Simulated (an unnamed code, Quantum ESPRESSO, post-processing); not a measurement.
# Gate doping of 1T-ZrSeTe, 1 layer, part 4 of 7

Wanted: induced charge and band edges of 1T-ZrSeTe, 1 layer beside a charged plate.

Quantum ESPRESSO 7.5; plane-wave DFT, PBE, GBRV ultrasoft pseudopotentials; geometry by the unnamed code with PAW datasets.

So far. Step 3 (Self-consistent run: neutral sheet, no gate): The run needed 17 iterations to bring the estimated error under 1e-07 Ry. Step 6 (Bands along a path: neutral sheet, no gate): By band count these two levels touch or overlap: there is no gap, and they are no band edges.

### 7. Self-consistent run: charge -0.0523 e against a gate

gate = .true. adds a charged plate at zgate that balances tot_charge; a barrier (block_1 to block_2, block_height) keeps the electrons off it, and dipfield leaves the far side free of field. Negative tot_charge adds electrons. The total energies that the log prints beside a gate are not used here.

The input, g1.in:

```
&control
  prefix = 'g1'
  outdir = './out'
  pseudo_dir = './pseudo'
  calculation = 'scf'
  tprnfor = .true.
  tefield = .true.
  dipfield = .true.
  gate = .true.
/
&system
  ibrav = 0
  nat = 3
  ntyp = 3
  ecutwfc = 40
  ecutrho = 200
  occupations = 'smearing'
  smearing = 'fd'
  degauss = 0.004
  edir = 3
  emaxpos = 0.214368
  eopreg = 0.01
  eamp = 0.0
  zgate = 0.226368
  block = .true.
  block_1 = 0.14831
  block_2 = 0.304426
  block_height = 2.0
  tot_charge = -0.0523
  nbnd = 18
/
&electrons
  conv_thr = 1e-07
  mixing_beta = 0.4
  electron_maxstep = 120
  mixing_mode = 'local-TF'
  startingpot = 'file'
/
ATOMIC_SPECIES
  Te  127.6000  te_pbe_v1.uspp.F.UPF
  Zr  91.2240  zr_pbe_v1.uspp.F.UPF
  Se  78.9710  se_pbe_v1.uspp.F.UPF
CELL_PARAMETERS angstrom
  3.88877605562640 0.00000000000000 0.00000000000000
  -1.94438802781320 3.36777885380111 0.00000000000000
  0.00000000000000 0.00000000000000 25.62198496700000
ATOMIC_POSITIONS crystal
  Te  0.666666666667 0.333333333333 0.433514181138
  Zr  0.000000000000 -0.000000000000 0.507152289403
  Se  0.333333333333 0.666666666667 0.564929287259
K_POINTS automatic
  12 12 1 0 0 0
```

On the command line:

```bash
> cp -r out/g0.save out/g1.save
> OMP_NUM_THREADS=1 mpirun -n 4 pw.x -nk 4 -in g1.in > g1.out
```

Log:

```text
[banner, memory and clock lines left out]
Program PWSCF v.7.5 starts
[citation notice left out]

[...]
Message from routine setup:
[...]
bravais-lattice index     =            0
     lattice parameter (alat)  =       7.3487  a.u.
     unit-cell volume          =    2264.4664 (a.u.)^3
     number of atoms/cell      =            3
     number of atomic types    =            3
     number of electrons       =        24.05
     number of Kohn-Sham states=           18
     kinetic-energy cutoff     =      40.0000  Ry
     charge density cutoff     =     200.0000  Ry
     scf convergence threshold =      1.0E-07
     mixing beta               =       0.4000
     number of iterations used =            8  local-TF  mixing
     Exchange-correlation= SLA  PW   PBE  PBE
                           (   1   4   3   4   0   0   0)

[...]
PseudoPot. # 1 for Te read from file:
     ./pseudo/te_pbe_v1.uspp.F.UPF
     Pseudo is Ultrasoft + core correction, Zval =  6.0
     Generated by new atomic code, or converted to UPF format
     Using radial grid of  891 points,  5 beta functions with:
                l(1) =   0
                l(2) =   0
                l(3) =   1
                l(4) =   1
                l(5) =   2
     Q(r) pseudized with  6 coefficients,  rinner =    1.800   1.800   1.800
                                                       1.800   1.800

     PseudoPot. # 2 for Zr read from file:
     ./pseudo/zr_pbe_v1.uspp.F.UPF
     Pseudo is Ultrasoft + core correction, Zval = 12.0
     Generated by new atomic code, or converted to UPF format
     Using radial grid of  887 points,  6 beta functions with:
                l(1) =   0
                l(2) =   0
                l(3) =   1
                l(4) =   1
                l(5) =   2
                l(6) =   2
     Q(r) pseudized with  6 coefficients,  rinner =    1.200   1.200   1.200
                                                       1.200   1.200

     PseudoPot. # 3 for Se read from file:
     ./pseudo/se_pbe_v1.uspp.F.UPF
     Pseudo is Ultrasoft + core correction, Zval =  6.0
     Generated by new atomic code, or converted to UPF format
     Using radial grid of  877 points,  6 beta functions with:
                l(1) =   0
                l(2) =   0
                l(3) =   1
                l(4) =   1
                l(5) =   2
                l(6) =   2
     Q(r) pseudized with  8 coefficients,  rinner =    1.300   1.300   1.300
                                                       1.300   1.300

     atomic species   valence    mass     pseudopotential
     Te                6.00   127.60000     Te( 1.00)
     Zr               12.00    91.22400     Zr( 1.00)
     Se                6.00    78.97100     Se( 1.00)

      6 Sym. Ops. (no inversion) found

                                    s                        frac. trans.

      isym =  1     identity

 cryst.   s( 1) = (     1          0          0      )
                  (     0          1          0      )
                  (     0          0          1      )

 cart.    s( 1) = (  1.0000000  0.0000000  0.0000000 )
                  (  0.0000000  1.0000000  0.0000000 )
                  (  0.0000000  0.0000000  1.0000000 )

      isym =  2     120 deg rotation - cryst. axis [0,0,1]

 cryst.   s( 2) = (     0          1          0      )
                  (    -1         -1          0      )
                  (     0          0          1      )

 cart.    s( 2) = ( -0.5000000 -0.8660254  0.0000000 )
                  (  0.8660254 -0.5000000  0.0000000 )
                  (  0.0000000  0.0000000  1.0000000 )

      isym =  3     120 deg rotation - cryst. axis [0,0,-1]

 cryst.   s( 3) = (    -1         -1          0      )
                  (     1          0          0      )
                  (     0          0          1      )

 cart.    s( 3) = ( -0.5000000  0.8660254  0.0000000 )
                  ( -0.8660254 -0.5000000  0.0000000 )
                  (  0.0000000  0.0000000  1.0000000 )

      isym =  4     inv. 180 deg rotation - cart. axis [1,0,0]

 cryst.   s( 4) = (    -1          0          0      )
                  (     1          1          0      )
                  (     0          0          1      )

 cart.    s( 4) = ( -1.0000000  0.0000000  0.0000000 )
                  (  0.0000000  1.0000000  0.0000000 )
                  (  0.0000000  0.0000000  1.0000000 )

      isym =  5     inv. 180 deg rotation - cryst. axis [0,1,0]

 cryst.   s( 5) = (     1          1          0      )
                  (     0         -1          0      )
                  (     0          0          1      )

 cart.    s( 5) = (  0.5000000  0.8660254  0.0000000 )
                  (  0.8660254 -0.5000000  0.0000000 )
                  (  0.0000000  0.0000000  1.0000000 )

      isym =  6     inv. 180 deg rotation - cryst. axis [1,1,0]

 cryst.   s( 6) = (     0         -1          0      )
                  (    -1          0          0      )
                  (     0          0          1      )

 cart.    s( 6) = (  0.5000000 -0.8660254  0.0000000 )
                  ( -0.8660254 -0.5000000  0.0000000 )
                  (  0.0000000  0.0000000  1.0000000 )

[...]
number of k points=    19  Fermi-Dirac smearing, width (Ry)=  0.0040
[...]
Dense  grid:   108349 G-vectors     FFT dimensions: (  36,  36, 225)

     Smooth grid:    77481 G-vectors     FFT dimensions: (  30,  30, 200)

[...]
Dipole               -0.3163 Ry au,         -0.8038 Debye
[...]
total energy              =    -172.23331155 Ry
     estimated scf accuracy    <       0.00059963 Ry

     iteration #  6     ecut=    40.00 Ry     beta= 0.40
[...]
[...]
------------------
[...]
negative rho (up, down):  6.935E-02 0.000E+00

[...]
Dipole               -0.3286 Ry au,         -0.8352 Debye
[...]
total energy              =    -172.23314645 Ry
     estimated scf accuracy    <       0.00102104 Ry

[...]
iteration # 12     ecut=    40.00 Ry     beta= 0.40
[...]
[...]
------------------
[...]
negative rho (up, down):  6.208E-02 0.000E+00

[...]
Dipole               -0.4187 Ry au,         -1.0641 Debye
[...]
total energy              =    -172.23305674 Ry
     estimated scf accuracy    <       0.00000187 Ry

     iteration # 13     ecut=    40.00 Ry     beta= 0.40
[...]
[...]
------------------
[...]
negative rho (up, down):  6.177E-02 0.000E+00

[...]
Dipole               -0.4210 Ry au,         -1.0701 Debye
[...]
total energy              =    -172.23305449 Ry
     estimated scf accuracy    <       0.00000164 Ry

     iteration # 14     ecut=    40.00 Ry     beta= 0.40
[...]
[...]
------------------
[...]
negative rho (up, down):  6.177E-02 0.000E+00

[...]
Dipole               -0.4209 Ry au,         -1.0697 Debye
[...]
total energy              =    -172.23305462 Ry
     estimated scf accuracy    <       0.00000021 Ry

     iteration # 15     ecut=    40.00 Ry     beta= 0.40
[...]
[...]
------------------
[...]
negative rho (up, down):  6.175E-02 0.000E+00

[...]
Dipole               -0.4208 Ry au,         -1.0695 Debye
[...]
End of self-consistent calculation

          k = 0.0000 0.0000 0.0000 (  9775 PWs)   bands (ev):

   -51.2685 -29.2804 -29.2328 -29.2328 -14.5985 -12.6758  -5.8261  -4.2452
    -4.2452  -3.1540  -1.2686  -1.2686  -0.7946  -0.7946  -0.2991   2.3405
     2.4285   2.4285

     occupation numbers
     1.0000   1.0000   1.0000   1.0000   1.0000   1.0000   1.0000   1.0000
     1.0000   1.0000   0.1065   0.1065   0.0000   0.0000   0.0000   0.0000
     0.0000   0.0000

          k = 0.0000 0.0962 0.0000 (  9737 PWs)   bands (ev):

   -51.2680 -29.2784 -29.2419 -29.2348 -14.5602 -12.6375  -5.7448  -4.4626
    -4.2226  -2.9791  -1.9673  -1.6231  -0.6953  -0.4283  -0.0807   1.9426
     2.3604   2.7181

     occupation numbers
     1.0000   1.0000   1.0000   1.0000   1.0000   1.0000   1.0000   1.0000
     1.0000   1.0000   1.0000   0.9877   0.0000   0.0000   0.0000   0.0000
     0.0000   0.0000

[...]
the Fermi energy is    -1.3843 ev

!    total energy              =    -172.23305460 Ry
     estimated scf accuracy    <       0.00000005 Ry
     smearing contrib. (-TS)   =      -0.00055791 Ry
     internal energy E=F+TS    =    -172.23249670 Ry

     The total energy is F=E-TS. E is the sum of the following terms:
     one-electron contribution =    -869.88543895 Ry
     hartree contribution      =     435.49920327 Ry
     xc contribution           =     -61.93795045 Ry
     ewald contribution        =     327.31832925 Ry
     electric field correction =       0.00098244 Ry
     gate field correction     =      -3.22762227 Ry

     convergence has been achieved in  15 iterations

     negative rho (up, down):  6.175E-02 0.000E+00

     Forces acting on atoms (cartesian axes, Ry/au):

     atom    1 type  1   force =     0.00000000   -0.00000000    0.00012767
     atom    2 type  2   force =     0.00000000   -0.00000000   -0.00055265
     atom    3 type  3   force =     0.00000000    0.00000000    0.00042498
     The non-local contrib.  to forces
     atom    1 type  1   force =     0.00000000    0.00000000   -0.02562324
     atom    2 type  2   force =     0.00000000    0.00000000   -0.05529603
     atom    3 type  3   force =     0.00000000    0.00000000   -0.17696868
     The ionic contribution  to forces
     atom    1 type  1   force =    -0.00000000    0.00000000  -22.05926305
     atom    2 type  2   force =    -0.00000000    0.00000000    0.84553551
     atom    3 type  3   force =     0.00000000   -0.00000000   21.21372754
     The local contribution  to forces
     atom    1 type  1   force =    -0.00000000    0.00000000   22.02465612
     atom    2 type  2   force =     0.00000000    0.00000000   -0.92383181
     atom    3 type  3   force =     0.00000000   -0.00000000  -21.10801474
     The core correction contribution to forces
     atom    1 type  1   force =     0.00000000   -0.00000000   -0.01716060
     atom    2 type  2   force =     0.00000000    0.00000000    0.00360284
     atom    3 type  3   force =    -0.00000000    0.00000000    0.01686345
     The Hubbard contrib.    to forces
     atom    1 type  1   force =     0.00000000    0.00000000    0.00000000
     atom    2 type  2   force =     0.00000000    0.00000000    0.00000000
     atom    3 type  3   force =     0.00000000    0.00000000    0.00000000
     The SCF correction term to forces
     atom    1 type  1   force =    -0.00000000    0.00000000    0.00029493
     atom    2 type  2   force =    -0.00000001    0.00000000   -0.00035488
     atom    3 type  3   force =    -0.00000001    0.00000000   -0.00024537

     Gate contribution to forces:
     atom    1 type  1   force =     0.00000000   -0.00000000    0.04938436
     atom    2 type  2   force =     0.00000000   -0.00000000    0.07393332
     atom    3 type  3   force =     0.00000000   -0.00000000    0.02722364

     Total force =     0.000709     Total SCF correction =     0.000523
     SCF correction compared to forces is large: reduce conv_thr to get better values

[...]
```

Numbers from this step:

| Quantity | Value |
| --- | --- |
| Fermi energy | -1.384 eV |

The run needed 15 iterations to bring the estimated error under 1e-07 Ry.

### 8. Valence density

The input, g1.rho.in:

```
&inputpp
  prefix = 'g1'
  outdir = './out'
  filplot = 'g1.rho.dat'
  plot_num = 0
/
```

On the command line:

```bash
> OMP_NUM_THREADS=1 mpirun -n 4 pp.x -in g1.rho.in > g1.rho.out
```

Read from the output:

| Quantity | Value |
| --- | --- |
| electrons by integration | 24.05 e |

The density integrates to 24.052 electrons, as the 24.05 of the input ask.

### 9. Potential by pp.x

The potential should show the barrier, the kink at the plate, the step of the dipole correction and a flat far side.

The input, g1.pot.in:

```
&inputpp
  prefix = 'g1'
  outdir = './out'
  filplot = 'g1.pot.dat'
  plot_num = 11
/
```

On the command line:

```bash
> OMP_NUM_THREADS=1 mpirun -n 4 pp.x -in g1.pot.in > g1.pot.out
```

Log:

```text
[banner, memory and clock lines left out]
Program POST-PROC v.7.5 starts
[citation notice left out]

[...]
./out/g1.save/

[...]
negative rho (up, down):  6.175E-02 0.000E+00

     Adding external electric field

     Computed dipole along edir(3) :
        Dipole               -0.4208 Ry au,         -1.0695 Debye
        Dipole field         -0.0023 Ry au,

        Potential amp.        0.2238 Ry
        Total length         47.9343 bohr

     Calling punch_plot, plot_num =  11

     Adding external electric field

     Computed dipole along edir(3) :
        Dipole               -0.4208 Ry au,         -1.0695 Debye
        Dipole field         -0.0023 Ry au,

        Potential amp.        0.2238 Ry
        Total length         47.9343 bohr

     Writing data to file  g1.pot.dat
     Message from routine chdens:
     namelist plot not found or invalid, exiting
```

The potential energy, planar mean oscillates, so the rows of the table below give means over windows of 2 Å about each position, cut where the curve ends. Its maxima inside the range that stand out by 2 % of the span (Å: eV): 5.5: 32.1, 7.5: 30.2, 11.0: 18.7, 13.8: -6.52. Its minima: 5.8: 29.0, 10.1: 1.51, 13.0: -18.4, 14.5: -11.4.

Electrostatic potential energy of an electron, with the sawtooth; zero at the Fermi level. Table of potential energy, planar mean by z; means over each step:

```
z (Å)  potential energy, planar mean (eV)
    0                                4.87
    2                                4.87
    4                                19.5
    6                                30.2
    8                                12.5
   10                                5.77
   12                               0.115
   14                               -10.2
   16                                3.48
   18                                4.86
   20                                4.87
   22                                4.87
   24                                4.87
```

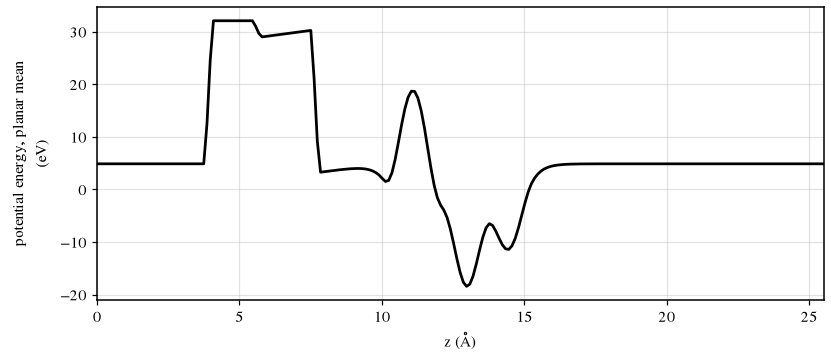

Potential energy, planar mean, plotted against z.

### 10. Induced charge

Planar mean against z:

```
z (Å)  planar mean (e/Å³)
    4             -7.1e-9
    6             -1.4e-6
    8              1.7e-6
   10             0.00262
   12              1.4e-4
   14              3.1e-4
   16             -1.8e-5
   18             -4.8e-7
   20             -5.7e-9
```

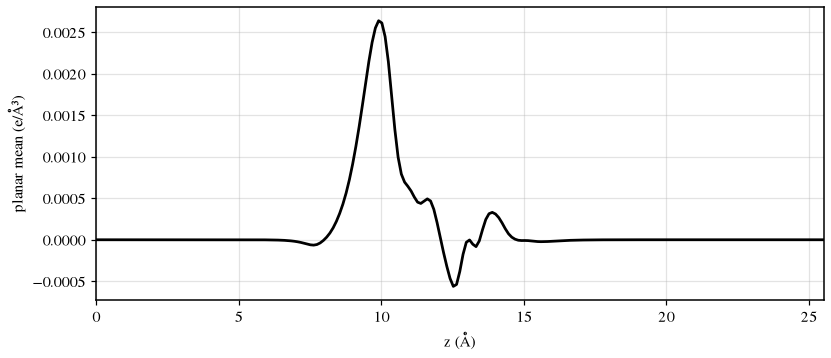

Planar mean, plotted against z.

Running integral, electrons below z against z:

| z (Å) | running integral, electrons below z (e/Å²) |
| --- | --- |
| 4 | 0 |
| 6 | -6.1e-7 |
| 8 | -5.0e-5 |
| 10 | 0.00237 |
| 12 | 0.00411 |
| 14 | 0.00394 |
| 16 | 0.00400 |
| 18 | 0.00399 |
| 20 | 0.00399 |
| 22 | 0.00399 |
| 24 | 0.00399 |

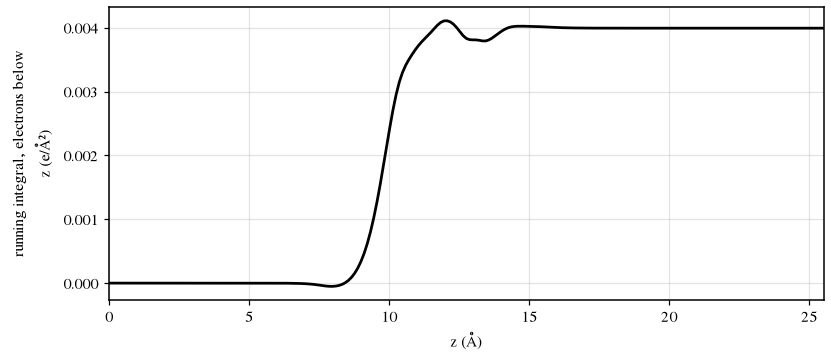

Running integral, electrons below z against z.

[end of part 4 of 7]

[Logs are printed without paths, hosts, clocks, repeated set-up lines and the standing remarks that a program may print on its own settings, such as how far it seeks lower states.]

[Hosts, paths, dates, database ids (printed as entryN), source tags and the programs' standing remarks are cut or masked in the printed files.]

[Maps of the electrostatic potential energy from the unnamed code leave out the sawtooth potential of an applied field or a dipole correction, so their vacuum need not be flat; planar profiles and work functions include it.]
